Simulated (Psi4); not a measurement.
Excited-state calculation, with input and output: SiH₃

System: SiH₃, multiplicity 2.
Method: TDDFT (revPBE)/aug-cc-pVDZ-DK, UKS, sfX2C (Psi4 1.11).

The geometry comes from this level: GFN2-xTB.

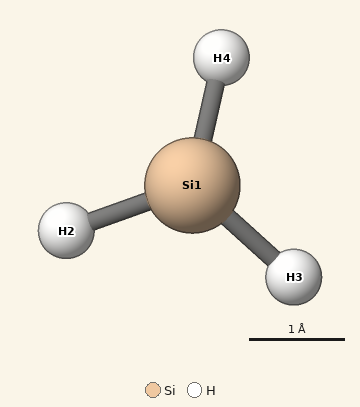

*The structure (ball-and-stick view, seen on its broad side; atoms are numbered from 1 in the order of the input).*

Input (h3si.in):
```
memory 1600 MB

molecule m {
  0 2
  Si
  H 1 1.44856
  H 1 1.448505 2 115.41497
  H 1 1.448248 3 115.32937 2 -138.56431
  symmetry c1
}

set globals {
  basis        aug-cc-pVDZ-DK
  reference    uks
  tdscf_states 3
  tdscf_tda    false
  relativistic x2c
}

energy_value, wavefunction = energy("td-revpbe", return_wfn=True)
```

Run on 1 thread of Intel Xeon (Granite Rapids), 64 GiB of memory available, shared host.

Launched with:
```bash
psi4 -n 1 h3si.in h3si.out
```

The program's output:
```
Psi4 1.11 release

Relativistic analytic gradients are not implemented yet, re-routing to finite differences.

   => Loading Basis Set <=

    Name: AUG-CC-PVDZ-DK
    Role: ORBITAL
    Keyword: BASIS

         ---------------------------------------------------------
                                   SCF
                              UKS Reference
                        1 Threads,   1525 MiB Core
         ---------------------------------------------------------

  ==> Geometry <==

    Molecular point group: c1
    Full point group: C1

    Geometry (in Angstrom), charge = 0, multiplicity = 2:

       Center              X                  Y                   Z               Mass
    ------------   -----------------  -----------------  -----------------  -----------------
         SI          -0.028162844415    -0.010647649310    -0.006710671131    27.976926534650
         H           -0.028162844415    -0.010647649310     1.441849328869     1.007825032230
         H           -0.028162844415     1.297675659934    -0.628367210961     1.007825032230
         H            0.838117968253    -0.991452396802    -0.627195860645     1.007825032230

  Running in c1 symmetry.

  Rotational constants: A =      5.12191  B =      5.11559  C =      2.79067 [cm^-1]
  Rotational constants: A = 153551.10069  B = 153361.39160  C =  83662.17825 [MHz]
  Nuclear repulsion =   15.992866709960412

  Charge       = 0
  Multiplicity = 2
  Electrons    = 17
  Nalpha       = 9
  Nbeta        = 8

  ==> Algorithm <==

  SCF Algorithm Type is DF.
  DIIS enabled.
  MOM disabled.
  Fractional occupation disabled.
  Guess Type is SAD.
  Energy threshold   = 1.00e-06
  Density threshold  = 1.00e-06
  Integral threshold = 1.00e-12

  ==> Primary Basis <==

  Basis Set: AUG-CC-PVDZ-DK
    Blend: AUG-CC-PVDZ-DK
    Number of shells: 26
    Number of basis functions: 54
    Number of Cartesian functions: 56
    Spherical Harmonics?: true
    Max angular momentum: 2

  ==> DFT Potential <==

   => LibXC <=

    Version 7.1.2

   => Composite Functional: REVPBE <=

    revPBE GGA Exchange-Correlation Functional

    Deriv               =              1
    GGA                 =           TRUE
    Meta                =          FALSE

    Exchange Hybrid     =          FALSE
    MP2 Hybrid          =          FALSE

   => Exchange Functionals <=

    1.0000   XC_GGA_X_PBE_R

   => Correlation Functionals <=

    1.0000     XC_GGA_C_PBE

   => LibXC Density Thresholds  <==

    XC_GGA_C_PBE:  1.00E-12
    XC_GGA_X_PBE_R:  1.00E-15

   => Molecular Quadrature <=

    Radial Scheme          =       TREUTLER
    Pruning Scheme         =           NONE
    Nuclear Scheme         =       TREUTLER

    Blocking Scheme        =         OCTREE
    BS radius alpha        =              1
    Pruning alpha          =              1
    Radial Points          =             75
    Spherical Points       =            302
    Total Points           =          88541
    Total Blocks           =            718
    Max Points             =            256
    Max Functions          =             54
    Weights Tolerance      =       1.00E-15

   => Loading Basis Set <=

    Name: (AUG-CC-PVDZ-DK AUX)
    Role: JKFIT
    Keyword: DF_BASIS_SCF

   => Loading Basis Set <=

    Name: (AUG-CC-PVDZ-DK AUX)
    Role: DECON
    Keyword: BASIS_RELATIVISTIC

  ==> Integral Setup <==

  DFHelper Memory: AOs need 0.005 GiB; user supplied 0.979 GiB.
  SCF_SUBTYPE=INCORE selected. In-core MEM_DF algorithm will be used.
  Using in-core AOs.

  ==> MemDFJK: Density-Fitted J/K Matrices <==

    J tasked:                   Yes
    K tasked:                    No
    wK tasked:                   No
    Memory [MiB]:              1002
    Algorithm:                 Core
    Schwarz Cutoff:           1E-12
    Mask sparsity (%):       0.0000
    Fitting Condition:        1E-10

   => Auxiliary Basis Set <=

  Basis Set: (AUG-CC-PVDZ-DK AUX)
    Blend: DEF2-UNIVERSAL-JKFIT
    Number of shells: 56
    Number of basis functions: 182
    Number of Cartesian functions: 215
    Spherical Harmonics?: true
    Max angular momentum: 4

  Cached 100.0% of DFT collocation blocks in 0.139 [GiB].

 OEINTS: Using relativistic (X2C) overlap, kinetic, and potential integrals.
         ------------------------------------------------------------
         Spin-Free X2C Integrals at the One-Electron Level (SFX2C-1e)
         ------------------------------------------------------------

  ==> X2C Options <==

    Computational Basis: AUG-CC-PVDZ-DK
    X2C Basis: (AUG-CC-PVDZ-DK AUX)
    The X2C Hamiltonian will be computed in the X2C Basis

    Comparing only 54 out of 83 elements of H_Dirac

    The 1-norm of |H_X2C - H_Dirac| is: 40.648198095358

    WARNING: The X2C and Dirac Hamiltonians have substatially different eigenvalues!
             This is probably caused by the recontraction of the basis set.

  Minimum eigenvalue in the overlap matrix is 7.0091768092E-04.
  Reciprocal condition number of the overlap matrix is 1.0683373471E-04.
    Using symmetric orthogonalization.

  ==> Pre-Iterations <==

  SCF Guess: Superposition of Atomic Densities via on-the-fly atomic UHF (no occupation information).

   -------------------------
    Irrep   Nso     Nmo
   -------------------------
     A         54      54
   -------------------------
    Total      54      54
   -------------------------

  ==> Iterations <==

                           Total Energy        Delta E     RMS |[F,P]|

   @DF-UKS iter SAD:  -291.44898687665813   -2.91449e+02   0.00000e+00
   @DF-UKS iter   1:  -291.71966801738529   -2.70681e-01   4.35461e-03 DIIS/ADIIS
   @DF-UKS iter   2:  -291.75016494165732   -3.04969e-02   2.91149e-03 DIIS/ADIIS
   @DF-UKS iter   3:  -291.77186476016936   -2.16998e-02   3.70566e-04 DIIS/ADIIS
   @DF-UKS iter   4:  -291.77219046876661   -3.25709e-04   4.22780e-05 DIIS
   @DF-UKS iter   5:  -291.77219490273586   -4.43397e-06   1.64586e-05 DIIS
   @DF-UKS iter   6:  -291.77219578774640   -8.85011e-07   3.36007e-06 DIIS
   @DF-UKS iter   7:  -291.77219583366934   -4.59229e-08   5.02307e-07 DIIS
  Energy and wave function converged.

  ==> Post-Iterations <==

   Electrons on quadrature grid:
      Nalpha   =    9.0000012898 ; deviation = 1.290e-06
      Nbeta    =    8.0000003099 ; deviation = 3.099e-07
      Ntotal   =   17.0000015998 ; deviation = 1.600e-06

   @Spin Contamination Metric:   3.601208056E-03
   @S^2 Expected:                7.500000000E-01
   @S^2 Observed:                7.536012081E-01
   @S   Expected:                5.000000000E-01
   @S   Observed:                5.000000000E-01

    Orbital Energies [Eh]
    ---------------------

    Alpha Occupied:

       1A    -65.594763     2A     -5.093907     3A     -3.478502
       4A     -3.473217     5A     -3.473215     6A     -0.497165
       7A     -0.328693     8A     -0.328620     9A     -0.182768

    Alpha Virtual:

      10A     -0.020127    11A      0.003564    12A      0.003631
      13A      0.016932    14A      0.025452    15A      0.025462
      16A      0.028701    17A      0.084310    18A      0.084324
      19A      0.086778    20A      0.086817    21A      0.089392
      22A      0.206230    23A      0.244453    24A      0.244514
      25A      0.266998    26A      0.267005    27A      0.272769
      28A      0.297938    29A      0.318859    30A      0.318868
      31A      0.346977    32A      0.387086    33A      0.387194
      34A      0.394479    35A      0.465726    36A      0.465798
      37A      0.534359    38A      0.584657    39A      0.584873
      40A      0.685218    41A      0.748129    42A      0.748275
      43A      0.872037    44A      1.030070    45A      1.030459
      46A      1.463989    47A      1.583579    48A      1.583779
      49A      1.598822    50A      1.757393    51A      1.757814
      52A      1.787173    53A      1.980914    54A      1.980967

    Beta Occupied:

       1A    -65.592168     2A     -5.090724     3A     -3.471021
       4A     -3.471019     5A     -3.470593     6A     -0.477749
       7A     -0.323082     8A     -0.323009

    Beta Virtual:

       9A     -0.113398    10A     -0.011289    11A      0.013323
      12A      0.013384    13A      0.031699    14A      0.031707
      15A      0.042934    16A      0.057946    17A      0.093240
      18A      0.093271    19A      0.100177    20A      0.109470
      21A      0.109480    22A      0.218865    23A      0.249899
      24A      0.249958    25A      0.278817    26A      0.278827
      27A      0.297647    28A      0.304651    29A      0.332547
      30A      0.332552    31A      0.369263    32A      0.399067
      33A      0.399166    34A      0.422248    35A      0.491370
      36A      0.491440    37A      0.558440    38A      0.601715
      39A      0.601922    40A      0.730102    41A      0.755148
      42A      0.755292    43A      0.883481    44A      1.038727
      45A      1.039119    46A      1.462580    47A      1.589973
      48A      1.590181    49A      1.604968    50A      1.760141
      51A      1.760563    52A      1.791118    53A      1.990390
      54A      1.990438

    Final Occupation by Irrep:
              A
    DOCC [     8 ]
    SOCC [     1 ]
    NA   [     9 ]
    NB   [     8 ]

  @DF-UKS Final Energy:  -291.77219583366934

   => Energetics <=

    Nuclear Repulsion Energy =             15.9928667099604116
    One-Electron Energy =                -435.1526140560284261
    Two-Electron Energy =                 149.3872767089632134
    DFT Exchange-Correlation Energy =     -21.9997251965645795
    Empirical Dispersion Energy =           0.0000000000000000
    VV10 Nonlocal Energy =                  0.0000000000000000
    Total Energy =                       -291.7721958336693433

  UHF NO Occupations:
  HONO-2 :    7  A 1.9996990
  HONO-1 :    8  A 1.9988009
  HONO-0 :    9  A 1.0000000
  LUNO+0 :   10  A 0.0011991
  LUNO+1 :   11  A 0.0003010
  LUNO+2 :   12  A 0.0003006
  LUNO+3 :   13  A 0.0000006

Computation Completed

Properties will be evaluated at   0.000000,   0.000000,   0.000000 [a0]

Properties computed using the SCF density matrix

 Multipole Moments:

 ------------------------------------------------------------------------------------
     Multipole            Electronic (a.u.)      Nuclear  (a.u.)        Total (a.u.)
 ------------------------------------------------------------------------------------

 L = 1.  Multiply by 2.5417464519 to convert [e a0] to [Debye]
 Dipole X            :         -0.6735436            0.7322924            0.0587488
 Dipole Y            :         -0.2544856            0.2768610            0.0223754
 Dipole Z            :         -0.1601548            0.1744914            0.0143366
 Magnitude           :                                                    0.0644796

 ------------------------------------------------------------------------------------

	total time  =          2 seconds =       0.03 minutes

******************************************************************************************
**********                               WARNING                                **********
**********       The names of excited state variables changed between 1.5       **********
**********     and 1.6. For a quick solution, remove the symmetry specifier     **********
**********   from the variable name. For full details, see 'Notes on Psivars'   **********
**********                        in the documentation.                         **********
******************************************************************************************

         ---------------------------------------------------------
                         TDSCF excitation energies
         ---------------------------------------------------------

  ==> Options <==

     Residual threshold  : 1.0000e-04
     Initial guess       : denominators
     Reference           : UHF
     Solver type         : RPA (Hamiltonian)

  ==> Requested Excitations <==

      3 singlet states with A symmetry

  ==> Seeking the lowest 3 singlet states with A symmetry

                        Generalized Hamiltonian Solver

  ==> Options <==

    Max number of iterations        = 60
    Eigenvector tolerance           = 1.0000e-04
    Max number of expansion vectors = 600

  => Iterations <=
                              Max[D[value]]     Max[|R|]   # vectors
  HamiltonianSolver iter   1:   1.84487e-01  5.31417e-02     12
  HamiltonianSolver iter   2:   1.79703e-03  2.31856e-02     15
  HamiltonianSolver iter   3:   2.10170e-04  1.07468e-02     21
  HamiltonianSolver iter   4:   2.37009e-05  3.63943e-03     27
  HamiltonianSolver iter   5:   2.38219e-06  1.18710e-03     33
  HamiltonianSolver iter   6:   2.03881e-07  3.90699e-04     39
  HamiltonianSolver iter   7:   2.27821e-08  1.15550e-04     45
  HamiltonianSolver iter   8:   1.99288e-09  7.35501e-05     47      Converged

******************************************************************************************
**********                               WARNING                                **********
**********  Length-gauge rotatory strengths are **NOT** gauge-origin invariant  **********
******************************************************************************************

                                    Excitation Energy         Total Energy        Oscillator Strength             Rotatory Strength
     #   Sym: GS->ES (Trans)        au              eV              au          au (length)    au (velocity)    au (length)    au (velocity)
    ---- -------------------- --------------- --------------- --------------- --------------- --------------- --------------- ---------------
     1        A->A (1 A)       0.16044         4.36566        -291.61176       0.0264          0.0247          0.0000          0.0000
     2        A->A (1 A)       0.18238         4.96295        -291.58981       0.0154          0.0164          0.0000          0.0000
     3        A->A (1 A)       0.18245         4.96481        -291.58974       0.0154          0.0164         -0.0000         -0.0000

Contributing excitations and de-excitations
Only contributions with abs(coeff) > 1.00e-01 will be printed:

Excited State    1 (1 A):   0.16044 au   284.00 nm f = 0.0264
Alpha orbitals:
  Sums of squares: Xssq =  9.979505e-01; Yssq =  1.113276e-04; Xssq - Yssq =  9.978392e-01
      9a (a) ->  10a (a)   -0.998680 (99.736%)
Beta orbitals:
  Sums of squares: Xssq =  2.751867e-03; Yssq =  5.910566e-04; Xssq - Yssq =  2.160810e-03

Excited State    2 (1 A):   0.18238 au   249.82 nm f = 0.0154
Alpha orbitals:
  Sums of squares: Xssq =  9.867049e-01; Yssq =  3.881238e-04; Xssq - Yssq =  9.863167e-01
      9a (a) ->  11a (a)    0.991855 (98.378%)
Beta orbitals:
  Sums of squares: Xssq =  1.409933e-02; Yssq =  4.160712e-04; Xssq - Yssq =  1.368325e-02
      8a (b) ->   9a (b)    0.107755 ( 1.161%)

Excited State    3 (1 A):   0.18245 au   249.73 nm f = 0.0154
Alpha orbitals:
  Sums of squares: Xssq =  9.867783e-01; Yssq =  3.875159e-04; Xssq - Yssq =  9.863908e-01
      9a (a) ->  12a (a)    0.991891 (98.385%)
Beta orbitals:
  Sums of squares: Xssq =  1.402427e-02; Yssq =  4.150897e-04; Xssq - Yssq =  1.360918e-02
      7a (b) ->   9a (b)    0.107402 ( 1.154%)

******************************************************************************************
**********                               WARNING                                **********
**********       The names of excited state variables changed between 1.5       **********
**********     and 1.6. For a quick solution, remove the symmetry specifier     **********
**********   from the variable name. For full details, see 'Notes on Psivars'   **********
**********                        in the documentation.                         **********
******************************************************************************************

    Psi4 run time: 0:00:08.49
```

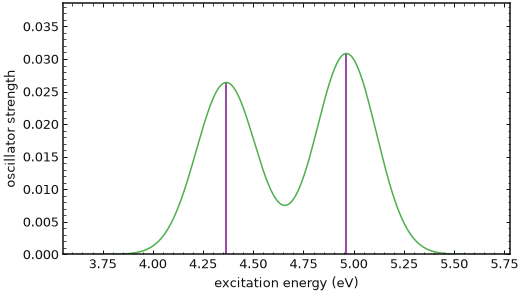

*Computed excitations as sticks (degenerate states added up, dark ones marked on the axis), with a Gaussian envelope of 0.35 eV full width at half maximum, scaled to the tallest.*

Of the 3 states the lowest lies at 4.37 eV (f = 0.026); the strongest line is at 4.96 eV, or 250 nm (f = 0.031, summed over 2 states that lie within 0.004 eV).

Key numbers:

```tsv
quantity	value
outcome	converged
total energy	−291.772196 hartree
basis functions	54
⟨S²⟩	0.754
dipole moment	0.16 D
lowest excitation	4.37 eV
wall time	9.3 s
peak memory	0.4 GiB
```
